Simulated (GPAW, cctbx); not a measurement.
# HfB2: deformation density and structure factors from DFT

Question: by how much does bonding change the X-ray structure factors of HfB2, how firmly does DFT give the change, and what does a routine refinement make of it?

The structure was built from the AlB2 structure type, with a starting volume within about 10 % of a database entry's, and then relaxed; it need not be the stable form. All numbers below are calculated.

### 1. Relax the structure

The density hangs on the geometry, so cell and atoms are relaxed first, with the symmetry held. The cutoff is set higher than for the density because stress converges slowly with plane waves.

Settings: GPAW 26.7.0, PBE, 670 eV, 7×7×5 k-points (along the axes of the calculation cell), Fermi–Dirac width 0.1 eV, BFGS to 0.03 eV/Å.

```text
cell
1.0
     3.232071957    0.000000000    0.000000000
    -1.616035979    2.799056422    0.000000000
     0.000000000    0.000000000    3.604169353
Hf B
1 2
Direct
0.000000000 0.000000000 0.000000000
0.333333333 0.666666667 0.500000000
0.666666667 0.333333333 0.500000000
```

```console
$ OMP_NUM_THREADS=1 mpirun -n 4 gpaw python run.py > gpaw.log
```

```text
BFGS:    0      -23.772155        1.243873
BFGS:    1      -23.828755        0.991891
BFGS:    2      -23.924137        0.131344
BFGS:    3      -23.925235        0.075133
BFGS:    4      -23.925337        0.067396
BFGS:    5      -23.925725        0.003093
cell  3.1473 3.1473 3.4956  90.00 90.00 120.00
volume 29.986 A^3, largest force 0.000 eV/A, largest stress 0.05 GPa
```

After 5 steps the volume has changed by -8.0 % and the energy by -0.154 eV; the largest stress left is 0.05 GPa. It took 15 s on 4 cores of Arm Neoverse V1 (shared host), peak memory 0.73 GiB.

Relaxed structure: P6/mmm (no. 191), a = 3.1473 Å, b = 3.1473 Å, c = 3.4956 Å, α = 90.00°, β = 90.00°, γ = 120.00°.

| atom | mult. | x | y | z |
| --- | --- | --- | --- | --- |
| Hf1 | 1 | 0 | 0 | 0 |
| B1 | 2 | 1/3 | 2/3 | 1/2 |

### 2. Density and charge transfer

X-rays see the whole electron density, so the PAW density is rebuilt with its core regions. Subtracting spherical free atoms from the same code cancels the cores and leaves the deformation density Δρ, the part due to bonding.

Settings: PBE, 550 eV, 9×9×7 k-points (along the axes of the calculation cell), Fermi–Dirac width 0.1 eV; primitive cell of 3 atoms.

```console
$ OMP_NUM_THREADS=1 mpirun -n 4 gpaw python run.py > gpaw.log
```

```text
|iter:   1|       0s |  -25.106359 | +0.10 |       |
|iter:   2|       0s |  -24.814888 | -1.88 | -0.98 |
|iter:   3|       1s |  -23.907185 | -0.60 | -1.03 |
...
|iter:   6|       2s |  -23.925221c| -4.87 | -2.94 |
|iter:   7|       2s |  -23.925225c| -6.42 | -3.85 |
|iter:   8|       2s |  -23.925225c| -7.50c| -4.34c|
```

```text
grid (36, 36, 40)  electrons 82.000  moved by bonding 0.484 e
deformation density beyond 0.5 A of the nuclei: max 0.144, min -0.095 e/A^3
atom        x       y       z   Voronoi charge  moment
Hf1    0.0000  0.0000  0.0000      0.393       0.00
B 2    0.3333  0.6667  0.5000     -0.196       0.00
B 3    0.6667  0.3333  0.5000     -0.196       0.00
mean inner potential of superposed free atoms 29.800 V
total magnetic moment 0.000 muB
```

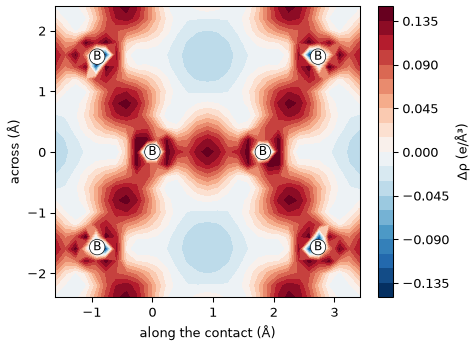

Deformation density in a plane through the shortest contact of the B atom at the origin; red gains electrons, blue loses them.

B gains most (-0.20 e) and Hf loses most (+0.39 e), as electronegativity suggests. Such charges fall far short of formal ones, since overlapping free atoms already put density on their neighbours. Along the shortest contact from the B atom at the map's origin, B–B at 1.82 Å, Δρ is +0.14 e/Å³ at the midpoint: a bond charge, the mark of covalency. At the midpoints of other shortest contacts it is -0.02 (Hf–B, 2.52 Å) and -0.01 (Hf–Hf, 3.15 Å) e/Å³. Point values carry grid noise of about 0.01 e/Å³. The run needed 8 iterations, 7.7 s.

### 3. Structure factors

The Fourier components of Δρ, added to those of the free atoms, give the static X-ray structure factors; the Mott–Bethe relation turns them into the Fourier components V of the potential that fast electrons feel.

```text
static structure factors of the conventional cell: F in electrons, V (Mott-Bethe) in volts
   h  k  l      d  |F| table  |F| free   |F| DFT   change   |V| free  |V| DFT  change %
   0  0  1  3.4956    57.955    57.950    57.590   -0.360     7.564    8.236      8.9
   1  0  0  2.7256    59.105    59.047    58.727   -0.319     9.031    9.394      4.0
   1  0  1  2.1495    61.040    60.931    61.010    0.079    11.348   11.292     -0.5
   0  0  2  1.7478    59.115    58.995    59.061    0.066    10.742   10.711     -0.3
   1  1  0  1.5736    56.716    56.608    56.584   -0.024     9.611    9.621      0.1
   1  0  2  1.4713    49.629    49.522    49.562    0.041     5.783    5.770     -0.2
   1  1  1  1.4349    47.298    47.193    47.276    0.083     4.660    4.634     -0.6
   2  0  0  1.3628    47.977    47.889    48.019    0.130     5.425    5.389     -0.7
   2  0  1  1.2697    49.762    49.691    49.625   -0.066     6.730    6.746      0.2
   1  1  2  1.1695    49.344    49.278    49.284    0.006     6.841    6.839     -0.0
   0  0  3  1.1652    42.735    42.678    42.633   -0.045     4.010    4.019      0.2
   2  0  2  1.0747    42.416    42.359    42.368    0.009     4.350    4.349     -0.0
   1  0  3  1.0714    45.486    45.420    45.422    0.002     5.541    5.541     -0.0
   2  1  0  1.0302    41.383    41.323    41.285   -0.038     4.165    4.172      0.1
```

The largest X-ray change is -0.36 e on 001, 0.6 % of |F|. For electrons V goes as (Z − F)/g², so a change of F counts against Z − F, which is small at low angle and wherever the atoms' terms cancel: |V| of 001 moves by +8.9 % (7.56 to 8.24 V) against -0.6 % in |F|. The last three rows change by 0.04 e or less, against 0.36 e at the top: the effect is concentrated at low angle. The tabulated Hartree–Fock atoms differ from the free DFT atoms by up to 0.12 e, so the choice of reference atom matters too.

### 4. Which functional?

The same geometry is run with other functionals, to see whether the bonding signal is larger than the spread between approximations. Free atoms are LDA for LDA and PBE otherwise; meta-GGAs and hybrids keep PBE cores. Any other changed setting is in the row's label.

| run | ΔF 001 (e) | ΔF 100 (e) | ΔF 200 (e) | q(B) (e) | moved (e) | time |
| --- | --- | --- | --- | --- | --- | --- |
| PBE | -0.360 | -0.319 | +0.130 | -0.196 | 0.484 | 7.7 s |
| LDA | -0.371 | -0.319 | +0.121 | -0.193 | 0.480 | 7.4 s |
| RPBE | -0.358 | -0.318 | +0.136 | -0.200 | 0.488 | 7.8 s |
| r2SCAN | -0.345 | -0.317 | +0.148 | -0.203 | 0.513 | 15 s |
| PBE 300 eV | -0.352 | -0.316 | +0.137 | -0.195 | 0.475 | 5.4 s |
| PBE 750 eV | -0.360 | -0.320 | +0.130 | -0.198 | 0.481 | 8.5 s |
| PBE 3×3×3 | -0.399 | -0.313 | +0.123 | -0.203 | 0.496 | 5.3 s |
| PBE width 1.2 (unsound) | -0.359 | -0.278 | +0.125 | -0.179 | 0.452 | 8 s |

At the base's settings ΔF(001) spans -0.371 to -0.345 e, a spread of 7 % of the PBE value; over the three listed reflections the spread is at most 21 %, so sign and size hold across the functionals. The run marked unsound (smearing far too wide) misses ΔF(001) by 0.001 e. Times are from shared hosts.

### 5. Refining ordinary atoms against data with bonding

Routine crystallography fits spherical atoms. To see the bias, intensities are simulated from tabulated atoms plus the DFT change ΔF, so that bonding alone can misfit (1008 reflections of the full sphere, merged to the counts below, to 0.5 Å, 0.5 % proportional noise plus counting noise, assumed isotropic U as listed, Δρ smeared by the mean U) and refined with cctbx over different ranges.

```csv
range,data,R1,GooF,U Hf1 (true 0.0029),U B1 (true 0.0066),largest shift (Å),"Δρ max, min (e/Å³)"
all data,74,0.0013,1.06,0.0029,0.0068,0.0000,"0.19, -0.35"
"low resolution, d > 0.84",21,0.0015,1.37,0.0029,0.0068,0.0000,"0.07, -0.22"
"high order, d < 0.75",46,0.0013,0.94,0.0029,0.0068,0.0000,"0.14, -0.16"
"occupancies free, d > 0.7",32,0.0012,1.13,0.0029,0.0072,0.0000,"0.09, -0.21"
```

With all data GooF is 1.06, diluted by the many high-angle data; the misfit shows at low resolution; the top residual peak, near noise level, lies 1.75 Å from B and 1.75 Å from B. No U is off by more than 3 s.u. at low resolution. Symmetry fixes every coordinate, so the shifts are zero by construction. With Hf1 held at 1 and the scale free, the other occupancies refine to B1 1.013(0.011), within three s.u. of full.

### 6. Answer

Bonding moves 0.48 e in the primitive cell of HfB2 and changes the structure factors of the conventional cell in the table above by at most 0.36 e (001, 0.6 %). The shortest bond, B–B, has Δρ = +0.14 e/Å³ at its midpoint, a covalent bond charge. At the base's settings ΔF(001) spans -0.371 to -0.345 e, a spread of 7 % of the PBE value; over the three listed reflections the spread is at most 21 %, so sign and size hold across the functionals. With all data GooF is 1.06, diluted by the many high-angle data. Limits: static density, frozen cores, no spin–orbit coupling.

[Outputs are excerpts: Python notices, other lines and further rows are left out; steps that failed or that the build refused (PBEsol, TPSS) are not shown.]

[Logs are printed without paths, hosts, clocks, repeated set-up lines and the standing remarks that a program may print on its own settings, such as how far it seeks lower states.]
